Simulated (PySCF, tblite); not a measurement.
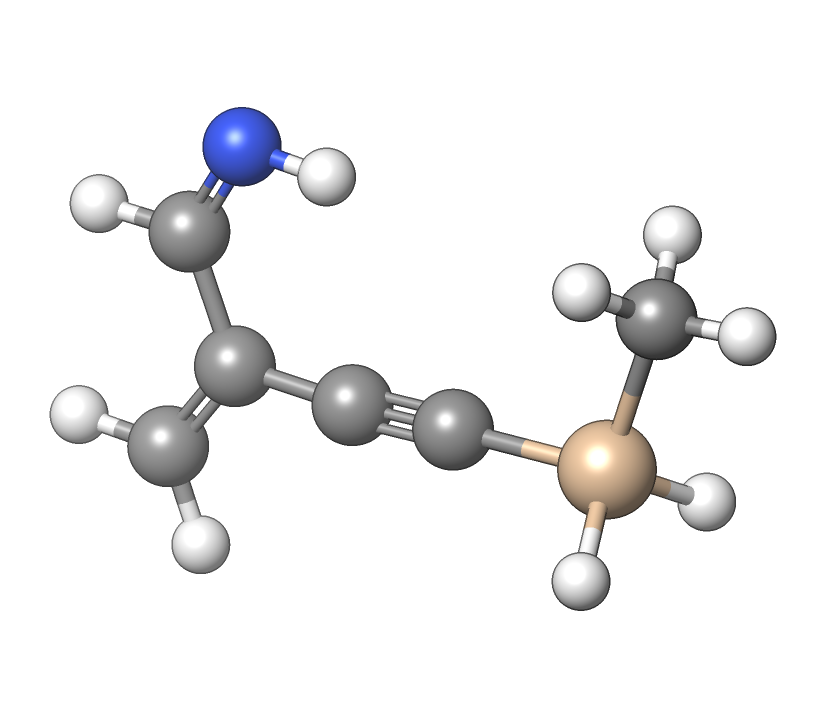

Double and triple bonds are drawn as two and three sticks. Colours: carbon grey, silicon light orange, nitrogen blue, hydrogen white.

The computed structure is the end point of a GFN2-xTB optimisation. A GFN2-xTB frequency run at this geometry shows a minimum.

Which formula does it have?

Answer. C₆H₉NSi, 17 atoms: 6 carbon, 9 hydrogen, 1 nitrogen and 1 silicon.

Describe its rings.

Answer. It has no ring.

Name functional groups in it.

Answer. Among them: alkene, alkyne, imine, Si–H bond.

Which point group does it belong to?

Answer. Cs.

More results for the same structure follow; atom numbers are the same in all pictures, views and colours differ.

**Shape**

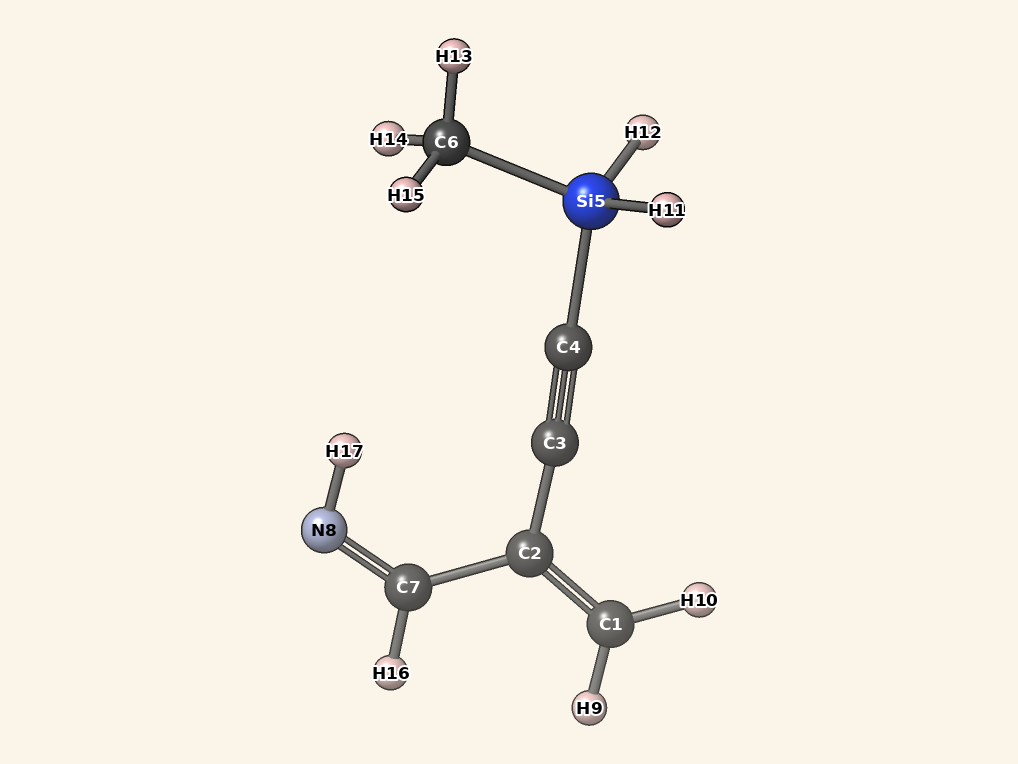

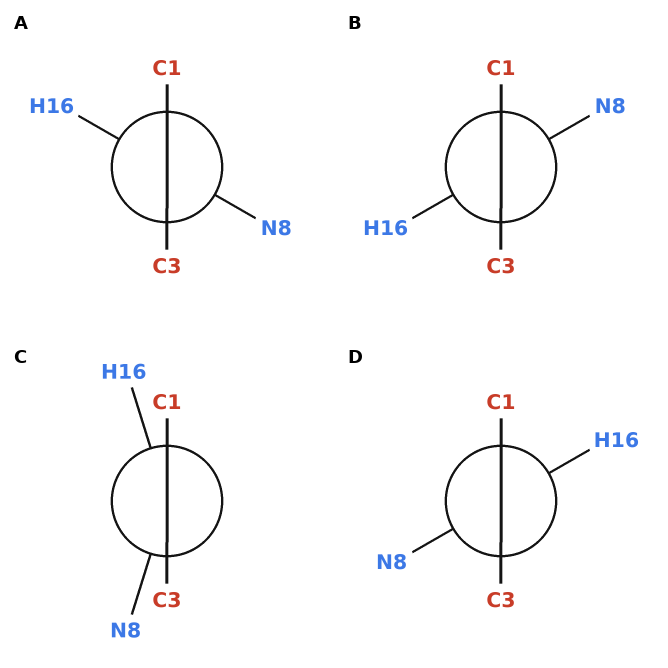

Depth is shown by fading: the farther an atom, the more it takes the colour of the background. Bonds that would overlap in a projection are set slightly apart. A GFN2-xTB frequency run at this geometry shows a minimum.

Which Newman projection shows the view along C2–C7, with C2 in front?

Answer. C. The torsion angle C1–C2–C7–N8 is 180°, antiperiplanar (anti).

**Charges**

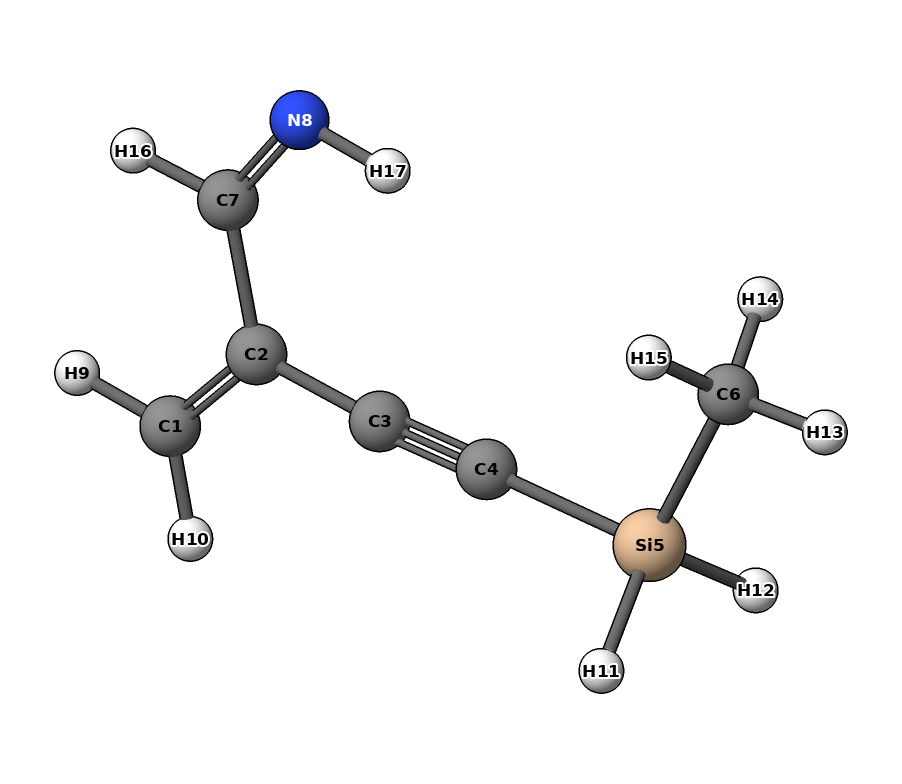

The questions are on Mulliken charges. A GFN2-xTB frequency run at this geometry shows a minimum. Properties computed with PBE0/pcSseg-1, gas phase (PySCF 2.14.0).

List the Mulliken charges.

```csv
atom,value (e)
C1,0.00
C2,−0.59
C3,0.34
C4,−0.38
Si5,0.66
C6,−0.63
C7,0.13
N8,−0.33
H9,0.12
H10,0.12
H11,−0.08
H12,−0.08
H13,0.14
H14,0.15
H15,0.15
H16,0.10
H17,0.17
```

**Bond orders**

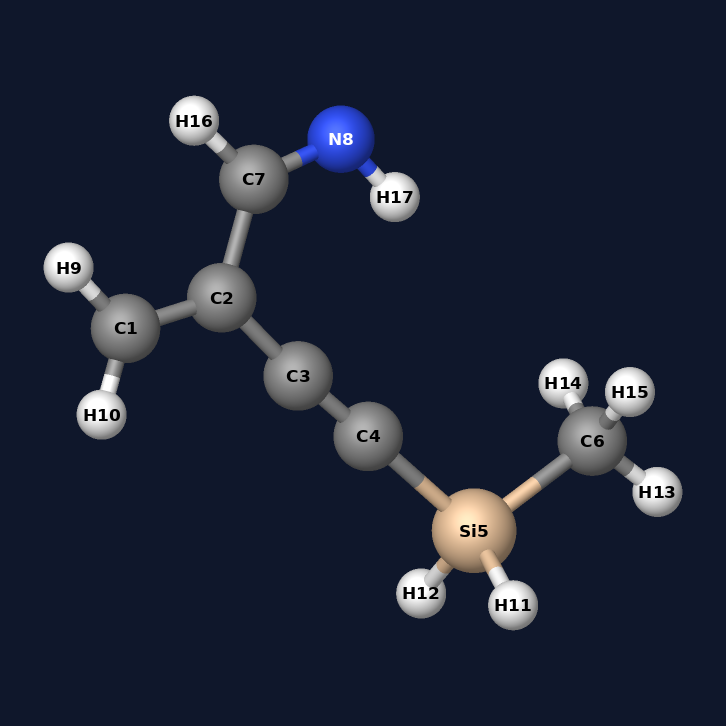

Every bond is drawn as one stick. A GFN2-xTB frequency run at this geometry shows a minimum. Method: PBE0/pcSseg-1 (PySCF 2.14.0).

List the Mayer bond orders of C1–C2, C1–H9, C1–H10, C2–C3, C2–C7, C3–C4, C4–Si5, Si5–C6, Si5–H11, C6–H13, C6–H14, C7–N8, C7–H16, N8–H17 (one bond of each equivalent set).

| bond | Mayer order | length (Å) |
| --- | --- | --- |
| C1–C2 | 1.89 | 1.338 |
| C1–H9 | 0.94 | 1.077 |
| C1–H10 | 0.94 | 1.077 |
| C2–C3 | 0.99 | 1.417 |
| C2–C7 | 1.03 | 1.475 |
| C3–C4 | 2.28 | 1.210 |
| C4–Si5 | 0.98 | 1.850 |
| Si5–C6 | 0.96 | 1.898 |
| Si5–H11 | 0.94 | 1.468 |
| C6–H13 | 0.96 | 1.086 |
| C6–H14 | 0.96 | 1.087 |
| C7–N8 | 2.08 | 1.257 |
| C7–H16 | 0.95 | 1.087 |
| N8–H17 | 0.93 | 1.022 |

**Electronic properties**

A GFN2-xTB frequency run at this geometry shows a minimum. Level of theory: PBE0/pcSseg-1, gas phase (PySCF 2.14.0).

What does the calculation give?

- dipole moment: 1.98 D
- HOMO energy (Kohn–Sham orbital): −7.41 eV
- LUMO energy (Kohn–Sham orbital): −1.83 eV
- HOMO–LUMO gap: 5.58 eV

**NMR shielding**

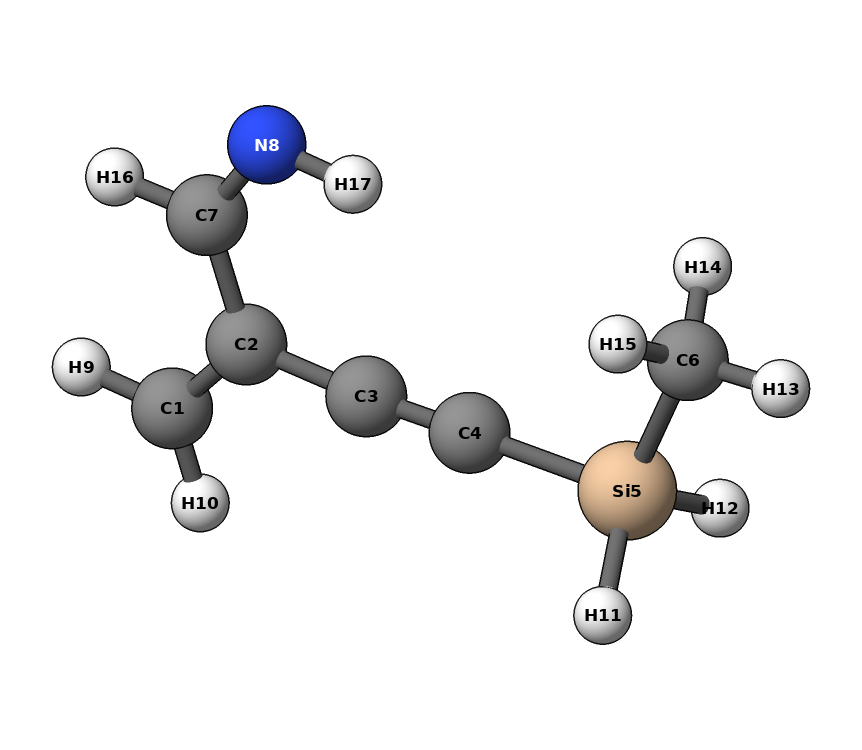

A GFN2-xTB frequency run at this geometry shows a minimum. Level of theory: GIAO PBE0/pcSseg-1 NMR shielding, non-relativistic, gas phase (PySCF 2.14.0). Principal shieldings σ11 ≤ σ22 ≤ σ33, span Ω = σ33 − σ11, skew κ = 3(σiso − σ22)/Ω.

Give the shielding tensors of the N atoms.

| atom | σ11 | σ22 | σ33 | σiso | Ω | κ |
| --- | --- | --- | --- | --- | --- | --- |
| N8 | −420.4 | −117.2 | 255.4 | −94.0 | 675.8 | 0.10 |

Shieldings and span in ppm.

Mulliken values depend strongly on the basis set and can even reverse the polarity of a bond. The geometry is semi-empirical. Around Si such bond lengths and angles can be off by a tenth of an ångström or more and by several degrees, and values that hang on the shape move with them.

Wall-clock times with 17 atoms in the input: PBE0/pcSseg-1 NMR shielding in PySCF, 90 s, on one thread of Intel Xeon at 2.5 GHz. The hosts were shared, so the times are rough.
